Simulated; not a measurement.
Wannier-function calculation, with input and output: MgI2

System: MgI2 (R-3m, 3 atoms in the cell).
Method: DFT, PBE, plane waves, PAW, no spin polarisation.

The structure was built on a prototype by a generator. The geometry comes from this level: r2scan-rvv10. Figures and captions count atoms from 1; the log counts them from 0 in places.

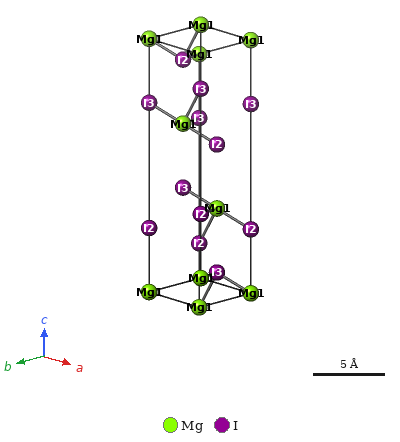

The structure (ball-and-stick view of the cell 3 times as large as that of the calculation, set on its symmetry axes, seen at an oblique angle; atoms are numbered from 1 in the order of the input). An atom can appear more than once, as a periodic image.

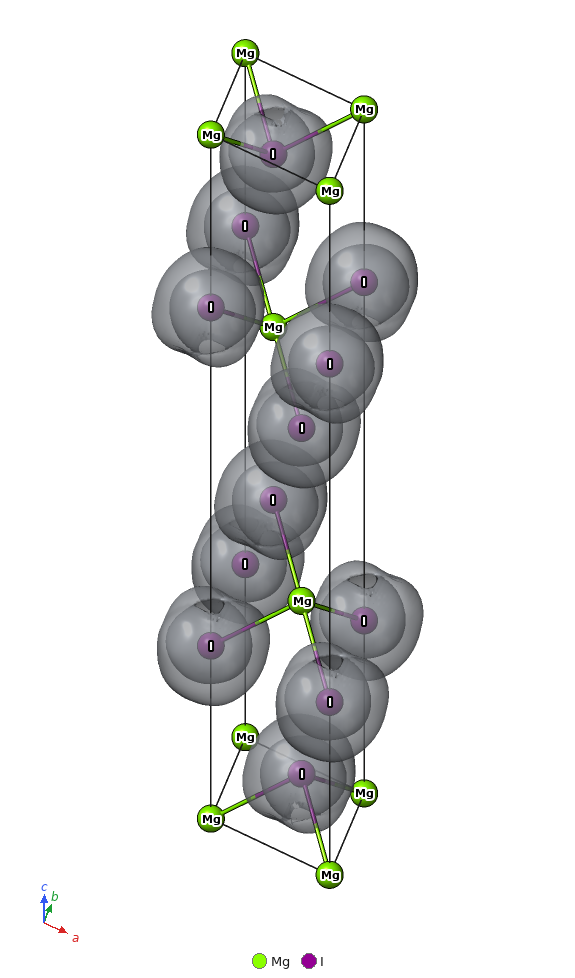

Isosurface of the ELF at 0.7 (grey), seen at an oblique angle. Only the valence region is drawn (cores and ρ < 0.01 e/Å³ removed). Sticks mark near contacts. The outline is the cell set on symmetry axes. Values along the shortest contacts: Mg–I (2.92 Å): the ELF is about 0.80 at the midpoint (two separate closed shells). Core electrons are frozen (PAW), so the fields are smoothed inside the atomic spheres.

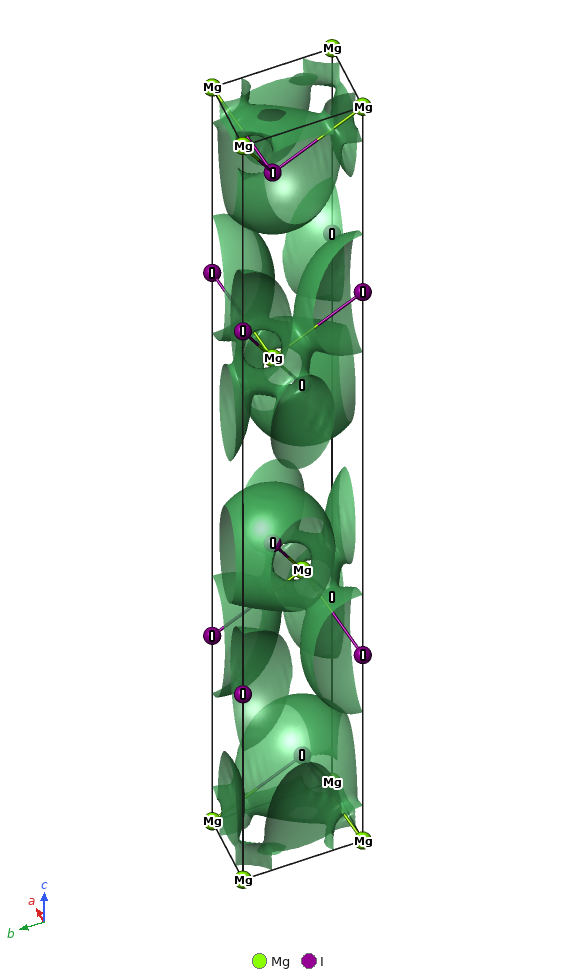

Isosurface of the valence charge density (pseudo) at 0.1 e/Å³ (green), seen at an oblique angle. Sticks mark near contacts. The outline is the cell set on symmetry axes. At this value the density is joined into sheets; it holds about 95 % of the electrons treated as valence (semicore included). On the grid the lowest density along these lines, outside the cores, is 0.14 e/Å³ (Mg–I, 2.92 Å).

These pictures come from the run below.

**The input**
```yaml
crystal:
  lattice:
    - [2.0786779653, 1.2001252828, 6.8923459395]
    - [-2.0786779653, 1.2001252828, 6.8923459395]
    - [0.0, -2.4002505656, 6.8923459395]
  atoms:
    - { symbol: Mg, position: [0.0, 0.0, 0.0] }
    - { symbol: I, position: [0.2526882635, 0.2526882635, 0.2526882635] }
    - { symbol: I, position: [0.7473117365, 0.7473117365, 0.7473117365] }
kpoints:
  mp_grid: { grid: [6, 6, 6] }
  band_path:
    path:
      - [[0.0, 0.0, 0.0], [0.5, 0.5, 0.5], [0.8131204729442, 0.1868795270558, 0.5]]
      - [[0.5, -0.1868795270558, 0.1868795270558], [0.5, 1.584714682408e-16, 1.410583856428e-17], [0.0, 0.0, 0.0], [0.3434397635279, -0.3434397635279, 2.853819377709e-17]]
      - [[0.6565602364721, 9.105731002195e-17, 0.3434397635279], [0.5, -4.857083072973e-17, 0.5], [0.0, 0.0, 0.0]]
    npoints: 10
hamiltonian:
  xc: pbe
scf:
  occupations: { method: fixed }
  n_extra_bands: 7
output:
  forces: false
  stress: false
  eigenvalues: true
  wannier:
    kmesh: [2, 2, 2]
    projections: [{ species: Mg, l: s, shell: 3 }, { species: I, l: p, shell: 5 }]
    minimise: true
    write_hr: true
    conv_tol: 1.0e-08
    max_iter: 1000
    disentanglement: { window: [-5.17, 20.1], frozen_window: [-2.17, 8.9] }
  write_density: true
  write_potential: true
  elf: true
  volumetric_format: npy
```

**File wannier.win**
```
! dft wannier90 interface
! projections by site (counted from 0) and shell: 0 3S, 1 5P, 2 5P
! states of the run's bands (counted from 1): 1-41
num_bands = 41
num_wann  = 7
num_iter  = 2000
conv_tol = 1e-8
conv_window = 5
dis_win_min = -5.17
dis_win_max = 20.1
dis_froz_min = -2.17
dis_froz_max = 8.9
dis_num_iter = 10000
guiding_centres = true
ws_search_size = 3 2 2
write_hr = true

begin unit_cell_cart
Ang
        2.078677965278783       1.2001252828122497             6.8923459395
       -2.078677965278783       1.2001252828122497             6.8923459395
                      0.0      -2.4002505656244986             6.8923459395
end unit_cell_cart

begin atoms_frac
Mg                       0.0                      0.0                      0.0
I               0.2526882635             0.2526882635             0.2526882635
I               0.7473117365             0.7473117365             0.7473117365
end atoms_frac

mp_grid = 2 2 2
```

Launched with:
```bash
dft run input.yaml --threads 4 --pin off --max-ram 3686MiB --backend cpu --events-out ev --progress --plain --runs-dir out
```

**The program's output**
```
basis.fft_grid_basis auto: the FFT boxes are laid along the combinations [[1, -1, 0], [0, 1, 0], [0, -1, 1]] of the cell's own vectors, 4.157, 7.298 and 4.157 Å long. The dense box has 30×50×30 points. Along the cell's own vectors, as sized, it would have 50×50×50, 2.78 times as many. Of the 12 symmetry operations that the crystal satisfies within crystal.symmetry.tolerance (time reversal apart; of a slab, those that keep its plane) the dense box along the cell's own vectors carries 12, and the one as laid loses 8 of those. basis.fft_grid_basis: typed keeps the cell's own vectors: state it where this run's energies or levels are differenced outside the engine with another run's, or held beside a run that keeps those vectors. Those combinations have planes normal to reciprocal vector 3, as the cell's own vectors have. Each planar average written beside output.write_density, output.write_potential has a row for each plane of the box: 30. The volumetric files lie along those combinations, not along the cell's own vectors: a cube or XSF file states them, and fields.json those of NumPy files.
scf.n_extra_bands = 7 over 22 filled bands (N_el = 44.0): the run solves 29 bands
Engine: dft, aarch64-unknown-linux-gnu
Pseudopotentials: kind: paw
Pseudopotential: Mg, paw, valence charge 10, recommended cutoff 420 eV (normal), Mg.paw
Pseudopotential: I, paw, valence charge 17, recommended cutoff 420 eV (normal), I.paw
Functional definition: PBE
  parameter kappa = 0.804
  parameter beta = 0.06672455060314922
  exchange = pbe_x(kappa = kappa, mu = beta*pi^2/3)
  correlation = pbe_c(beta = beta)
Crystal: 3 atoms, lattice volume = 103.165 Å³
Basis set: ecut = 420 eV, 1991 PW (Γ), FFT grids on a1−a2, a2, −a2+a3
Bands: 29, of which v1, the nominal top of the filled ones, is band 22 counted from 1 (21 counted from 0)
Symmetry: 12 space group operations
Space group: R-3m (ITA 166), of the structure as read, at distance tolerance 4.7e-5 Å
k-points: 32 of 216
Non-local potential: Mg, projectors of the file, l = 0: 3, l = 1: 2, l = 2: 1
Non-local potential: I, projectors of the file, l = 0: 2, l = 1: 2, l = 2: 2, l = 3: 2
PAW form: soft (Blöchl's): semilocal exchange-correlation on the pseudo side does not see the compensation charge
PAW one-centre angular grid: Mg, 110 points (default); XC on 64 Gauss nodes
PAW one-centre angular grid: I, 590 points (default); XC on 64 Gauss nodes
Initial density: superposition of atomic densities (neutral atoms: chi_scale 0, normalization atom), corrected by the library's trained network
Initial wavefunctions: pseudopotential atomic-orbital guess
Functional: x = pbe(κ = 0.804, μ = 0.2195149727645171), c = pbe(β = 0.06672455060314922)
SCF iter   1: F=—  HF=-16952.781558 eV  |F-HF|=—  |Δ(HF+E_count)|=         —  Δρ=7.30e-4  dr2=3.00e-4  ethr=1.77e-3  ⟨swp⟩=5.1  Hψ=3543  notcnv=0  defer=143
preconditioner: auto → Resta (q_TF=auto, 2.367 Å⁻¹)  ε∞=2.8  [insulator: Δε(μ)=3.255 eV  Ē_g=10.954 eV  n_scr=28 (ndim 8)  ℏωp=14.6 eV  f_vac=0.099  ε∞_Penn≈2.8]
SCF iter   2: F=—  HF=-16952.780775 eV  |F-HF|=—  |Δ(HF+E_count)|=   7.84e-4  Δρ=5.26e-4  dr2=5.13e-4  ethr=6.82e-7  ⟨swp⟩=3.0  Hψ=2117  notcnv=0  defer=160
SCF iter   3: F=—  HF=-16952.780710 eV  |F-HF|=—  |Δ(HF+E_count)|=   6.47e-5  Δρ=2.56e-4  dr2=7.64e-5  ethr=6.82e-7  ⟨swp⟩=2.6  Hψ=1411  notcnv=0  defer=160
SCF iter   4: F=—  HF=-16952.780744 eV  |F-HF|=—  |Δ(HF+E_count)|=   3.39e-5  Δρ=7.88e-5  dr2=1.02e-5  ethr=1.74e-7  ⟨swp⟩=3.0  Hψ=1685  notcnv=0  defer=160
SCF iter   5: F=—  HF=-16952.780741 eV  |F-HF|=—  |Δ(HF+E_count)|=   2.37e-6  Δρ=3.56e-5  dr2=2.72e-6  ethr=2.32e-8  ⟨swp⟩=2.9  Hψ=1590  notcnv=0  defer=160
SCF iter   6: F=—  HF=-16952.780741 eV  |F-HF|=—  |Δ(HF+E_count)|=   7.78e-7  Δρ=8.23e-6  dr2=1.24e-7  ethr=6.17e-9  ⟨swp⟩=3.0  Hψ=1523  notcnv=0  defer=160
SCF iter   7: F=-16952.780741 eV  HF=-16952.780741 eV  |F-HF|=7.05e-9  |Δ(HF+E_count)|=   1.94e-8  Δρ=2.14e-6  dr2=9.80e-9  ethr=2.27e-10  ⟨swp⟩=12.2  Hψ=4819  notcnv=0
SCF 1 converged in 7 iterations: F = -16952.780741 eV  dr2 = 9.80e-9
  greatest PAW one-centre occupation: 1.000 electrons in one spin orbital (limit 2), on the Mg atom at site 0 (counted from 0), in its partial waves of l = 0
NSCF: frozen V_eff on 73 k-points
NSCF: frozen V_eff on 6 k-points
the Wannier pass solved 6 of the 8 points of its mesh, and has the states at the others by symmetry: states obtained by the crystal's operations at points that were solved too leave a residual of 4.01e-13 eV (read by the count's bands and the next), within 1.11e-5 eV
NSCF: frozen V_eff on 6 k-points
the Wannier pass solved 6 of the 8 points of its mesh, and has the states at the others by symmetry: states obtained by the crystal's operations at points that were solved too leave a residual of 2.74e-13 eV (read by the count's bands and the next), within 1.11e-5 eV
NSCF: frozen V_eff on 6 k-points
the Wannier pass solved 6 of the 8 points of its mesh, and has the states at the others by symmetry: states obtained by the crystal's operations at points that were solved too leave a residual of 3.29e-13 eV (read by the count's bands and the next), within 1.11e-5 eV
SCF converged after 7 iterations
Free energy (F): -16952.780741 eV
Harris-Foulkes:  -16952.780741 eV  (|F-HF|=7.05e-9)
Internal energy: -16952.780741 eV  (E = F + TS)
E sigma→0 (E₀):  -16952.780741 eV
Fermi energy:    4.832578 eV
--- Per-component energies (eV) ---
  E_band       = -1126.940547
  E_kinetic    = 454.000246
  E_local      = -5848.773274  (includes V_loc(G=0)·N_el)
  E_nonlocal   = -85.630515
  E_hartree    = 2756.033227
  E_xc         = -285.274668
  E_vxc        = -294.836268  (∫ρ·V_xc dr)
  E_paw        = -9926.293165  (= ΣΔE_a)
  E_vpaw       = -863.762327  (= ΣTr[D̂ρ^β])
  E_aug_tail   = -0.000020  (compensation charges beyond the density's cutoff)
  E_ewald      = -4016.842572
  E_smearing   = -0.000000  (= −TS)
  E_closure    = 0.000000  (closes the sum)
  Σ components = -16952.780741   (vs F -16952.780741, Δ=0.00e0)
--- Band table (eV; the first three rows and the last of 32) ---
  k-point 0: bands = ["-70.3923", "-38.7986", "-38.7986", "-38.7983", "-38.7983", "-38.7861", "-38.7861", "-38.7856", "-38.7856", "-38.7803", "-38.7801", "-37.1452", "-37.1449", "-37.1449", "-7.2161", "-6.5131", "1.3286", "4.3908", "4.3908", "4.7780", "4.7780", "4.8326", "8.5422", "9.5906", "11.3926", "11.3926", "12.5181", "12.7251", "12.7251"]
  k-point 1: bands = ["-70.3923", "-38.7985", "-38.7984", "-38.7983", "-38.7981", "-38.7862", "-38.7862", "-38.7856", "-38.7856", "-38.7802", "-38.7800", "-37.1453", "-37.1451", "-37.1450", "-7.0724", "-6.4471", "1.5364", "3.4660", "3.8587", "4.1651", "4.6135", "4.6931", "9.3961", "10.2632", "11.0669", "11.8944", "11.9515", "13.2822", "13.3780"]
  k-point 2: bands = ["-70.3922", "-38.7984", "-38.7984", "-38.7979", "-38.7977", "-38.7863", "-38.7862", "-38.7858", "-38.7857", "-38.7799", "-38.7798", "-37.1459", "-37.1451", "-37.1448", "-6.7260", "-6.3375", "1.7392", "2.3075", "2.8502", "3.7952", "4.2258", "4.2997", "8.9957", "10.5165", "11.3370", "12.2049", "12.4973", "13.0277", "14.0856"]
  k-point 31: bands = ["-70.3923", "-38.7986", "-38.7986", "-38.7983", "-38.7983", "-38.7860", "-38.7860", "-38.7858", "-38.7858", "-38.7802", "-38.7802", "-37.1452", "-37.1449", "-37.1449", "-7.0666", "-6.7072", "2.1456", "3.4232", "4.4893", "4.4893", "4.6605", "4.6605", "9.4817", "9.7499", "11.5559", "11.5559", "12.8415", "12.9454", "12.9454"]
Wannier search: line search 1 of at most 1000: gauge-dependent spread (as the search counts it) 0.8592162 Å², largest recent change 6.9e-2 Å² and fall left 1.5e-4 Å² against conv_tol 1.0e-8 Å², 0 stops escaped
WARN: [file] by an estimate from the overlaps, the levels of the selected subspace lie 0.118 eV from the frozen bands on average, midway between mesh points. Up to 0.02 eV counts as a good interpolation. More projections, another frozen window or a finer output.wannier.kmesh can bring them closer
WARN: [file] 8 periodic images of 8 elements of H(R) lie 4.88e-4 to 1.95e-3 Å beyond their element's nearest image, near the 9.77e-4 Å window within which an element is shared among its images; whether they share it moves the interpolated H(k) by 1.0e-1 eV (Frobenius norm, root mean square over the Brillouin zone); at the model's own mesh points H(k) does not change
```

**File rho_z.tsv**
```
# z_ang	rho[e/angstrom^3]
# format = dft-planar-average/11
# lattice	2.078677965	1.200125283	6.892345940
# lattice	-2.078677965	1.200125283	6.892345940
# lattice	0.000000000	-2.400250566	6.892345940
# sites	3
# site	12	0.000000000	0.000000000	0.000000000
# site	53	0.000000000	0.000000000	5.224844781
# site	53	0.000000000	0.000000000	15.452193038
0.000000	6.158530e-1
0.243278	5.742137e-1
0.486555	4.810099e-1
0.729833	4.065271e-1
0.973111	4.017326e-1
1.216388	4.603769e-1
1.459666	5.372861e-1
1.702944	5.884299e-1
1.946222	5.901834e-1
2.189499	5.393846e-1
2.432777	4.485757e-1
2.676055	3.427527e-1
2.919332	2.529523e-1
3.162610	1.994432e-1
3.405888	1.790947e-1
3.649165	1.752660e-1
3.892443	1.790947e-1
4.135721	1.994432e-1
4.378999	2.529523e-1
4.622276	3.427527e-1
4.865554	4.485757e-1
5.108832	5.393846e-1
5.352109	5.901834e-1
5.595387	5.884299e-1
5.838665	5.372861e-1
6.081942	4.603769e-1
6.325220	4.017326e-1
6.568498	4.065271e-1
6.811776	4.810099e-1
7.055053	5.742137e-1
```

**File v_z.tsv**
```
# z_ang	v_es[eV]	v_tot[eV]
# format = dft-planar-average/11
# xc	pbe
# density_cutoff_ev	1680
# datasets	Mg=:simpson_from_first_knot:soft	I=:simpson_from_first_knot:soft
# lattice	2.078677965	1.200125283	6.892345940
# lattice	-2.078677965	1.200125283	6.892345940
# lattice	0.000000000	-2.400250566	6.892345940
# sites	3
# site	12	0.000000000	0.000000000	0.000000000
# site	53	0.000000000	0.000000000	5.224844781
# site	53	0.000000000	0.000000000	15.452193038
0.000000	2.136639e0	-6.716970e0
0.243278	2.287185e0	-6.544938e0
0.486555	2.714240e0	-6.064637e0
0.729833	3.364177e0	-5.331828e0
0.973111	4.156527e0	-4.416235e0
1.216388	4.961155e0	-3.460437e0
1.459666	5.649752e0	-2.617217e0
1.702944	6.152610e0	-1.987322e0
1.946222	6.462667e0	-1.603645e0
2.189499	6.610211e0	-1.409291e0
2.432777	6.644057e0	-1.313501e0
2.676055	6.631389e0	-1.254730e0
2.919332	6.634627e0	-1.184233e0
3.162610	6.664392e0	-1.093361e0
3.405888	6.688398e0	-1.031327e0
3.649165	6.694861e0	-1.014820e0
3.892443	6.688398e0	-1.031327e0
4.135721	6.664392e0	-1.093361e0
4.378999	6.634627e0	-1.184233e0
4.622276	6.631389e0	-1.254730e0
4.865554	6.644057e0	-1.313501e0
5.108832	6.610211e0	-1.409291e0
5.352109	6.462667e0	-1.603645e0
5.595387	6.152610e0	-1.987322e0
5.838665	5.649752e0	-2.617217e0
6.081942	4.961155e0	-3.460437e0
6.325220	4.156527e0	-4.416235e0
6.568498	3.364177e0	-5.331828e0
6.811776	2.714240e0	-6.064637e0
7.055053	2.287185e0	-6.544938e0
```

**File wannier.spreads.toml**
```
omega_i_ang2 = 12.849301278330223
omega_d_ang2 = 0.0203557621961346
omega_od_ang2 = 0.8377468212880258
omega_total_ang2 = 13.707403861814385
least_projectability = 0.5111141736426341
b_vectors_match_mmn = true
n_iter = 23
converged = true
rejected_fitted_steps = 0
dis_converged = true
dis_n_iter = 4
dis_n_moved = 0
dis_level_miss = 0.11824149283433677

[[wannier]]
r = [-0.0006936462496114328, 0.004462728612904259, 5.3088371352106565]
spread = 1.6966765001857276

[[wannier]]
r = [0.0006936356971971275, -0.00446276622000581, 15.368200700545183]
spread = 1.6966765631220255

[[wannier]]
r = [-0.003518022496133258, 0.0028321357104309224, 15.368200702597427]
spread = 1.6966766964972635

[[wannier]]
r = [0.0035181210602267454, -0.0028321481357481693, 5.3088370931833815]
spread = 1.6966767836012728

[[wannier]]
r = [-0.0020185970036527665, -0.0011653927647300112, 5.268527949642944]
spread = 1.9630462479963562

[[wannier]]
r = [0.002018570582928262, 0.001165469590551485, 15.408509877369584]
spread = 1.9630462719817103

[[wannier]]
r = [0.00000003681484968871864, 0.00000002935462522359264, 0.000000000739086910027609]
spread = 2.994604798429731

[[curvature_check]]
after_line_search = 9
omega_tilde_before_ang2 = 0.8585460703921813
krylov_steps = 30
lowest_ritz_value_ang2 = -0.006499370604725116
residual_ang2 = 7.229111948014481e-16
settled = true
first_negative_step = 4
curvature_along_ang2 = -0.006349132025412844
angle_rad = 0.24046739053113048
omega_tilde_after_ang2 = 0.858276149776452
outcome = "escaped"

[[curvature_check]]
after_line_search = 23
omega_tilde_before_ang2 = 0.8581025834841604
krylov_steps = 25
lowest_ritz_value_ang2 = 0.006881552862536984
residual_ang2 = 3.535803670709532e-11
settled = true
outcome = "no-negative-curvature"
```

**Key numbers**

- outcome: converged
- space group (tolerance 0.01 Å): R-3m (166)
- electrons treated: 44
- free energy: −16952.7807 eV
- total spread of the Wannier functions: 13.707 Å²
- Fermi energy: 4.833 eV
- gap on the k-point mesh: 3.27 eV
- hardware: 4 threads of Arm Neoverse V2, 24 GiB of memory available, shared host
- wall time: 3.5 s (CPU time 13 s)
- peak memory: 0.4 GiB

**Notes**

Settings chosen away from the usual ones: mesh.
